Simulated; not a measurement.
## Run report: SiH2Cl3OF, molecular dynamics (part 1 of 3)

- system: SiH2Cl3OF
- method: RKS r2SCAN/def2-SVP

It belongs to a series of runs on one base structure; here: dynamics from the highest image of the converged band. Figures and captions count atoms from 1; the log counts them from 0 in places.

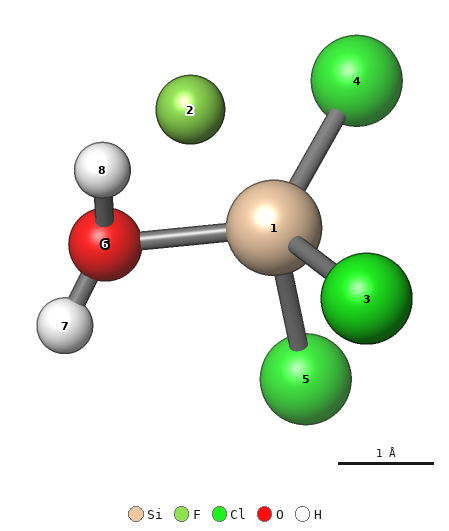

Fig. 1: The starting structure (ball-and-stick view, seen at a tilt; atoms are numbered from 1 in the order of the input).

Input file:
```yaml
crystal:
  periodic: [false, false, false]
  atoms:
    - { symbol: Si, position_ang: [-0.34133, 0.075362, -0.154812] }
    - { symbol: F, position_ang: [-0.219067, 0.887099, 1.561734] }
    - { symbol: Cl, position_ang: [1.539952, -0.708169, 0.139023] }
    - { symbol: Cl, position_ang: [-0.49607, 1.925026, -1.022334] }
    - { symbol: Cl, position_ang: [-0.977641, -1.15863, -1.740723] }
    - { symbol: O, position_ang: [-1.707198, -0.45363, 0.87331] }
    - { symbol: H, position_ang: [-2.089571, -1.342273, 0.81491] }
    - { symbol: H, position_ang: [-1.159272, 0.145518, 1.702893] }
basis:
  gaussian: { orbitals: def2-SVP }
hamiltonian:
  xc: r2scan
md:
  timestep: 0.5
  n_steps: 200
  ensemble: nve
  temperature: 300.0
  initial_velocities: maxwell_boltzmann
  seed: 5418
```

Launched with:
```bash
dft run input.yaml --threads 4 --pin off --max-ram 5120MiB --backend cpu --events-out ev --progress --plain --runs-dir out
```

What the program printed:
```
Engine: dft, aarch64-unknown-linux-gnu
Functional definition: r2SCAN
  parameter k0 = 0.174
  parameter k1 = 0.065
  parameter a1 = 4.9479
  exchange = r2scan_x(k0 = k0, k1 = k1, a1 = a1)
  correlation = r2scan_c
1188 factors; their error is unknown
mean field evaluation 1: about -50219.8544 eV, gradient 5.0e1 eV
mean field evaluation 2: about -50213.1388 eV, gradient 7.9e1 eV
mean field evaluation 4: about -50223.9069 eV, gradient 3.3e0 eV
mean field evaluation 8: about -50223.9242 eV, gradient 7.9e-2 eV
mean field evaluation 16: about -50223.8430 eV, gradient 2.8e-5 eV
mean field -50223.84304453 eV, -1845.6921889428 hartree, gradient 2.9e-5 eV, S^2 0.000000; 0 other end points of the search recorded, 0 dependent functions left out
the calculation of the forces begins
reference -50223.84305128 eV, -1845.6921891908 hartree; 42, 42 occupied and 68, 68 virtual orbitals, 1188 factors
md step     0: t =     0.00 fs  T =   300.0 K  F+E_penalty+E_count = -50223.84304453 eV  E_kin = 0.232668 eV  conserved = -50223.61037653 eV  (27 SCF iters)
these checks for a lower state are left out or cut short: starts, cluster_reference, orbital_swaps, neighbouring_geometries, increment
1188 factors; their error is unknown
mean field -50223.83915290 eV, -1845.6920459283 hartree, gradient 1.8e-5 eV, S^2 0.000000; 0 other end points of the search recorded, 0 dependent functions left out
the calculation of the forces begins
reference -50223.83915966 eV, -1845.6920461767 hartree; 42, 42 occupied and 68, 68 virtual orbitals, 1188 factors
md step     1: t =     0.50 fs  T =   295.2 K  F+E_penalty+E_count = -50223.83915290 eV  E_kin = 0.228914 eV  conserved = -50223.61023918 eV  (32 SCF iters)
[... from here on the SCF iterations and repeated set-up lines of each step are left out, up to the last step ...]
md step     2: t =     1.00 fs  T =   282.7 K  F+E_penalty+E_count = -50223.82925179 eV  E_kin = 0.219263 eV  conserved = -50223.60998910 eV  (32 SCF iters)
md step     3: t =     1.50 fs  T =   267.4 K  F+E_penalty+E_count = -50223.81712947 eV  E_kin = 0.207388 eV  conserved = -50223.60974196 eV  (32 SCF iters)
md step     4: t =     2.00 fs  T =   254.1 K  F+E_penalty+E_count = -50223.80662017 eV  E_kin = 0.197036 eV  conserved = -50223.60958463 eV  (32 SCF iters)
md step     5: t =     2.50 fs  T =   245.8 K  F+E_penalty+E_count = -50223.80019277 eV  E_kin = 0.190630 eV  conserved = -50223.60956243 eV  (32 SCF iters)
md step     6: t =     3.00 fs  T =   243.1 K  F+E_penalty+E_count = -50223.79820083 eV  E_kin = 0.188523 eV  conserved = -50223.60967816 eV  (32 SCF iters)
md step     7: t =     3.50 fs  T =   243.6 K  F+E_penalty+E_count = -50223.79883165 eV  E_kin = 0.188938 eV  conserved = -50223.60989354 eV  (32 SCF iters)
md step     8: t =     4.00 fs  T =   243.2 K  F+E_penalty+E_count = -50223.79874922 eV  E_kin = 0.188622 eV  conserved = -50223.61012742 eV  (32 SCF iters)
md step     9: t =     4.50 fs  T =   237.4 K  F+E_penalty+E_count = -50223.79441361 eV  E_kin = 0.184146 eV  conserved = -50223.61026731 eV  (31 SCF iters)
md step    10: t =     5.00 fs  T =   223.9 K  F+E_penalty+E_count = -50223.78384497 eV  E_kin = 0.173634 eV  conserved = -50223.61021109 eV  (32 SCF iters)
md step    11: t =     5.50 fs  T =   204.0 K  F+E_penalty+E_count = -50223.76813537 eV  E_kin = 0.158194 eV  conserved = -50223.60994176 eV  (32 SCF iters)
md step    12: t =     6.00 fs  T =   183.1 K  F+E_penalty+E_count = -50223.75158835 eV  E_kin = 0.142004 eV  conserved = -50223.60958452 eV  (32 SCF iters)
md step    13: t =     6.50 fs  T =   168.1 K  F+E_penalty+E_count = -50223.73973074 eV  E_kin = 0.130371 eV  conserved = -50223.60935950 eV  (31 SCF iters)
md step    14: t =     7.00 fs  T =   163.2 K  F+E_penalty+E_count = -50223.73599941 eV  E_kin = 0.126580 eV  conserved = -50223.60941936 eV  (24 SCF iters)
md step    15: t =     7.50 fs  T =   167.3 K  F+E_penalty+E_count = -50223.73949075 eV  E_kin = 0.129776 eV  conserved = -50223.60971505 eV  (32 SCF iters)
md step    16: t =     8.00 fs  T =   174.9 K  F+E_penalty+E_count = -50223.74567918 eV  E_kin = 0.135638 eV  conserved = -50223.61004089 eV  (32 SCF iters)
md step    17: t =     8.50 fs  T =   179.6 K  F+E_penalty+E_count = -50223.74946955 eV  E_kin = 0.139263 eV  conserved = -50223.61020617 eV  (28 SCF iters)
md step    18: t =     9.00 fs  T =   177.9 K  F+E_penalty+E_count = -50223.74811945 eV  E_kin = 0.137967 eV  conserved = -50223.61015290 eV  (32 SCF iters)
md step    19: t =     9.50 fs  T =   170.6 K  F+E_penalty+E_count = -50223.74223484 eV  E_kin = 0.132288 eV  conserved = -50223.60994682 eV  (31 SCF iters)
md step    20: t =    10.00 fs  T =   161.4 K  F+E_penalty+E_count = -50223.73486535 eV  E_kin = 0.125163 eV  conserved = -50223.60970187 eV  (32 SCF iters)
md step    21: t =    10.50 fs  T =   155.1 K  F+E_penalty+E_count = -50223.72976890 eV  E_kin = 0.120251 eV  conserved = -50223.60951781 eV  (32 SCF iters)
md step    22: t =    11.00 fs  T =   155.2 K  F+E_penalty+E_count = -50223.72981469 eV  E_kin = 0.120359 eV  conserved = -50223.60945592 eV  (31 SCF iters)
md step    23: t =    11.50 fs  T =   163.0 K  F+E_penalty+E_count = -50223.73597510 eV  E_kin = 0.126440 eV  conserved = -50223.60953496 eV  (32 SCF iters)
md step    24: t =    12.00 fs  T =   177.0 K  F+E_penalty+E_count = -50223.74700406 eV  E_kin = 0.137270 eV  conserved = -50223.60973433 eV  (32 SCF iters)
md step    25: t =    12.50 fs  T =   193.1 K  F+E_penalty+E_count = -50223.75978611 eV  E_kin = 0.149794 eV  conserved = -50223.60999187 eV  (32 SCF iters)
md step    26: t =    13.00 fs  T =   206.5 K  F+E_penalty+E_count = -50223.77035452 eV  E_kin = 0.160146 eV  conserved = -50223.61020889 eV  (31 SCF iters)
md step    27: t =    13.50 fs  T =   213.0 K  F+E_penalty+E_count = -50223.77547105 eV  E_kin = 0.165197 eV  conserved = -50223.61027381 eV  (31 SCF iters)
md step    28: t =    14.00 fs  T =   211.7 K  F+E_penalty+E_count = -50223.77433055 eV  E_kin = 0.164209 eV  conserved = -50223.61012155 eV  (30 SCF iters)
md step    29: t =    14.50 fs  T =   205.9 K  F+E_penalty+E_count = -50223.76946301 eV  E_kin = 0.159657 eV  conserved = -50223.60980613 eV  (31 SCF iters)
md step    30: t =    15.00 fs  T =   201.5 K  F+E_penalty+E_count = -50223.76580505 eV  E_kin = 0.156295 eV  conserved = -50223.60951054 eV  (30 SCF iters)
md step    31: t =    15.50 fs  T =   204.3 K  F+E_penalty+E_count = -50223.76789363 eV  E_kin = 0.158457 eV  conserved = -50223.60943651 eV  (32 SCF iters)
md step    32: t =    16.00 fs  T =   215.6 K  F+E_penalty+E_count = -50223.77687086 eV  E_kin = 0.167232 eV  conserved = -50223.60963916 eV  (30 SCF iters)
md step    33: t =    16.50 fs  T =   231.7 K  F+E_penalty+E_count = -50223.78967716 eV  E_kin = 0.179699 eV  conserved = -50223.60997777 eV  (29 SCF iters)
md step    34: t =    17.00 fs  T =   246.1 K  F+E_penalty+E_count = -50223.80112900 eV  E_kin = 0.190890 eV  conserved = -50223.61023873 eV  (31 SCF iters)
md step    35: t =    17.50 fs  T =   253.8 K  F+E_penalty+E_count = -50223.80713093 eV  E_kin = 0.196838 eV  conserved = -50223.61029283 eV  (28 SCF iters)
md step    36: t =    18.00 fs  T =   253.4 K  F+E_penalty+E_count = -50223.80671291 eV  E_kin = 0.196565 eV  conserved = -50223.61014792 eV  (31 SCF iters)
md step    37: t =    18.50 fs  T =   247.7 K  F+E_penalty+E_count = -50223.80202594 eV  E_kin = 0.192128 eV  conserved = -50223.60989744 eV  (31 SCF iters)
md step    38: t =    19.00 fs  T =   241.5 K  F+E_penalty+E_count = -50223.79694709 eV  E_kin = 0.187295 eV  conserved = -50223.60965253 eV  (32 SCF iters)
md step    39: t =    19.50 fs  T =   239.6 K  F+E_penalty+E_count = -50223.79533340 eV  E_kin = 0.185833 eV  conserved = -50223.60950016 eV  (32 SCF iters)
md step    40: t =    20.00 fs  T =   245.1 K  F+E_penalty+E_count = -50223.79961032 eV  E_kin = 0.190120 eV  conserved = -50223.60949019 eV  (31 SCF iters)
md step    41: t =    20.50 fs  T =   258.3 K  F+E_penalty+E_count = -50223.80995279 eV  E_kin = 0.200321 eV  conserved = -50223.60963178 eV  (29 SCF iters)
md step    42: t =    21.00 fs  T =   276.3 K  F+E_penalty+E_count = -50223.82415143 eV  E_kin = 0.214264 eV  conserved = -50223.60988767 eV  (29 SCF iters)
md step    43: t =    21.50 fs  T =   294.1 K  F+E_penalty+E_count = -50223.83824254 eV  E_kin = 0.228071 eV  conserved = -50223.61017153 eV  (30 SCF iters)
md step    44: t =    22.00 fs  T =   306.3 K  F+E_penalty+E_count = -50223.84790735 eV  E_kin = 0.237546 eV  conserved = -50223.61036178 eV  (30 SCF iters)
md step    45: t =    22.50 fs  T =   309.5 K  F+E_penalty+E_count = -50223.85037607 eV  E_kin = 0.240028 eV  conserved = -50223.61034783 eV  (29 SCF iters)
md step    46: t =    23.00 fs  T =   304.2 K  F+E_penalty+E_count = -50223.84607108 eV  E_kin = 0.235963 eV  conserved = -50223.61010806 eV  (29 SCF iters)
md step    47: t =    23.50 fs  T =   295.3 K  F+E_penalty+E_count = -50223.83882571 eV  E_kin = 0.229060 eV  conserved = -50223.60976585 eV  (29 SCF iters)
md step    48: t =    24.00 fs  T =   289.4 K  F+E_penalty+E_count = -50223.83394824 eV  E_kin = 0.224411 eV  conserved = -50223.60953732 eV  (30 SCF iters)
md step    49: t =    24.50 fs  T =   290.6 K  F+E_penalty+E_count = -50223.83498222 eV  E_kin = 0.225410 eV  conserved = -50223.60957196 eV  (30 SCF iters)
md step    50: t =    25.00 fs  T =   298.7 K  F+E_penalty+E_count = -50223.84149992 eV  E_kin = 0.231674 eV  conserved = -50223.60982554 eV  (32 SCF iters)
md step    51: t =    25.50 fs  T =   308.9 K  F+E_penalty+E_count = -50223.84971857 eV  E_kin = 0.239609 eV  conserved = -50223.61010983 eV  (31 SCF iters)
md step    52: t =    26.00 fs  T =   315.9 K  F+E_penalty+E_count = -50223.85527190 eV  E_kin = 0.245020 eV  conserved = -50223.61025238 eV  (32 SCF iters)
md step    53: t =    26.50 fs  T =   316.8 K  F+E_penalty+E_count = -50223.85585728 eV  E_kin = 0.245659 eV  conserved = -50223.61019797 eV  (31 SCF iters)
md step    54: t =    27.00 fs  T =   312.3 K  F+E_penalty+E_count = -50223.85219129 eV  E_kin = 0.242194 eV  conserved = -50223.60999699 eV  (28 SCF iters)
md step    55: t =    27.50 fs  T =   306.3 K  F+E_penalty+E_count = -50223.84732119 eV  E_kin = 0.237576 eV  conserved = -50223.60974491 eV  (32 SCF iters)
md step    56: t =    28.00 fs  T =   303.8 K  F+E_penalty+E_count = -50223.84517404 eV  E_kin = 0.235643 eV  conserved = -50223.60953084 eV  (31 SCF iters)
md step    57: t =    28.50 fs  T =   309.1 K  F+E_penalty+E_count = -50223.84913017 eV  E_kin = 0.239711 eV  conserved = -50223.60941938 eV  (32 SCF iters)
md step    58: t =    29.00 fs  T =   324.3 K  F+E_penalty+E_count = -50223.86096108 eV  E_kin = 0.251513 eV  conserved = -50223.60944786 eV  (31 SCF iters)
md step    59: t =    29.50 fs  T =   348.9 K  F+E_penalty+E_count = -50223.88022389 eV  E_kin = 0.270604 eV  conserved = -50223.60961996 eV  (31 SCF iters)
md step    60: t =    30.00 fs  T =   379.5 K  F+E_penalty+E_count = -50223.90423669 eV  E_kin = 0.294347 eV  conserved = -50223.60988994 eV  (32 SCF iters)
md step    61: t =    30.50 fs  T =   410.9 K  F+E_penalty+E_count = -50223.92884720 eV  E_kin = 0.318690 eV  conserved = -50223.61015740 eV  (30 SCF iters)
md step    62: t =    31.00 fs  T =   438.1 K  F+E_penalty+E_count = -50223.95003460 eV  E_kin = 0.339741 eV  conserved = -50223.61029321 eV  (30 SCF iters)
md step    63: t =    31.50 fs  T =   458.6 K  F+E_penalty+E_count = -50223.96587326 eV  E_kin = 0.355662 eV  conserved = -50223.61021174 eV  (31 SCF iters)
md step    64: t =    32.00 fs  T =   474.2 K  F+E_penalty+E_count = -50223.97774565 eV  E_kin = 0.367790 eV  conserved = -50223.60995520 eV  (31 SCF iters)
md step    65: t =    32.50 fs  T =   489.8 K  F+E_penalty+E_count = -50223.98960208 eV  E_kin = 0.379896 eV  conserved = -50223.60970572 eV  (31 SCF iters)
md step    66: t =    33.00 fs  T =   510.0 K  F+E_penalty+E_count = -50224.00519219 eV  E_kin = 0.395525 eV  conserved = -50223.60966706 eV  (32 SCF iters)
md step    67: t =    33.50 fs  T =   535.3 K  F+E_penalty+E_count = -50224.02506497 eV  E_kin = 0.415172 eV  conserved = -50223.60989273 eV  (32 SCF iters)
md step    68: t =    34.00 fs  T =   561.6 K  F+E_penalty+E_count = -50224.04579198 eV  E_kin = 0.435552 eV  conserved = -50223.61024000 eV  (30 SCF iters)
md step    69: t =    34.50 fs  T =   582.2 K  F+E_penalty+E_count = -50224.06206160 eV  E_kin = 0.451562 eV  conserved = -50223.61049923 eV  (31 SCF iters)
md step    70: t =    35.00 fs  T =   592.2 K  F+E_penalty+E_count = -50224.06982429 eV  E_kin = 0.459277 eV  conserved = -50223.61054779 eV  (31 SCF iters)
md step    71: t =    35.50 fs  T =   590.3 K  F+E_penalty+E_count = -50224.06822193 eV  E_kin = 0.457826 eV  conserved = -50223.61039562 eV  (31 SCF iters)
md step    72: t =    36.00 fs  T =   579.5 K  F+E_penalty+E_count = -50224.05954003 eV  E_kin = 0.449407 eV  conserved = -50223.61013283 eV  (29 SCF iters)
md step    73: t =    36.50 fs  T =   564.8 K  F+E_penalty+E_count = -50224.04787234 eV  E_kin = 0.438010 eV  conserved = -50223.60986222 eV  (31 SCF iters)
md step    74: t =    37.00 fs  T =   551.6 K  F+E_penalty+E_count = -50224.03749256 eV  E_kin = 0.427826 eV  conserved = -50223.60966638 eV  (31 SCF iters)
md step    75: t =    37.50 fs  T =   544.0 K  F+E_penalty+E_count = -50224.03150536 eV  E_kin = 0.421906 eV  conserved = -50223.60959920 eV  (31 SCF iters)
md step    76: t =    38.00 fs  T =   543.2 K  F+E_penalty+E_count = -50224.03096191 eV  E_kin = 0.421280 eV  conserved = -50223.60968199 eV  (31 SCF iters)
md step    77: t =    38.50 fs  T =   547.5 K  F+E_penalty+E_count = -50224.03453432 eV  E_kin = 0.424642 eV  conserved = -50223.60989232 eV  (31 SCF iters)
md step    78: t =    39.00 fs  T =   552.9 K  F+E_penalty+E_count = -50224.03893281 eV  E_kin = 0.428784 eV  conserved = -50223.61014911 eV  (31 SCF iters)
md step    79: t =    39.50 fs  T =   554.3 K  F+E_penalty+E_count = -50224.04024687 eV  E_kin = 0.429929 eV  conserved = -50223.61031782 eV  (30 SCF iters)
md step    80: t =    40.00 fs  T =   549.0 K  F+E_penalty+E_count = -50224.03604375 eV  E_kin = 0.425777 eV  conserved = -50223.61026636 eV  (30 SCF iters)
md step    81: t =    40.50 fs  T =   538.1 K  F+E_penalty+E_count = -50224.02733084 eV  E_kin = 0.417366 eV  conserved = -50223.60996453 eV  (29 SCF iters)
md step    82: t =    41.00 fs  T =   527.8 K  F+E_penalty+E_count = -50224.01888909 eV  E_kin = 0.409330 eV  conserved = -50223.60955895 eV  (31 SCF iters)
md step    83: t =    41.50 fs  T =   525.6 K  F+E_penalty+E_count = -50224.01696303 eV  E_kin = 0.407650 eV  conserved = -50223.60931337 eV  (30 SCF iters)
md step    84: t =    42.00 fs  T =   536.3 K  F+E_penalty+E_count = -50224.02530617 eV  E_kin = 0.415900 eV  conserved = -50223.60940611 eV  (29 SCF iters)
md step    85: t =    42.50 fs  T =   558.0 K  F+E_penalty+E_count = -50224.04254580 eV  E_kin = 0.432774 eV  conserved = -50223.60977144 eV  (29 SCF iters)
md step    86: t =    43.00 fs  T =   584.0 K  F+E_penalty+E_count = -50224.06312344 eV  E_kin = 0.452959 eV  conserved = -50223.61016429 eV  (29 SCF iters)
md step    87: t =    43.50 fs  T =   606.7 K  F+E_penalty+E_count = -50224.08090261 eV  E_kin = 0.470532 eV  conserved = -50223.61037091 eV  (30 SCF iters)
md step    88: t =    44.00 fs  T =   621.6 K  F+E_penalty+E_count = -50224.09244427 eV  E_kin = 0.482106 eV  conserved = -50223.61033796 eV  (30 SCF iters)
md step    89: t =    44.50 fs  T =   629.0 K  F+E_penalty+E_count = -50224.09798566 eV  E_kin = 0.487845 eV  conserved = -50223.61014056 eV  (30 SCF iters)
md step    90: t =    45.00 fs  T =   632.4 K  F+E_penalty+E_count = -50224.10038205 eV  E_kin = 0.490478 eV  conserved = -50223.60990364 eV  (30 SCF iters)
```

The r2SCAN/def2-SVP dynamics run behind this (8 atoms in its input) needed 9.2 min (wall time) on 4 threads of Arm Neoverse V2, with a peak memory of 0.21 GiB. The host was shared, so the time is rough. The program was a development build.
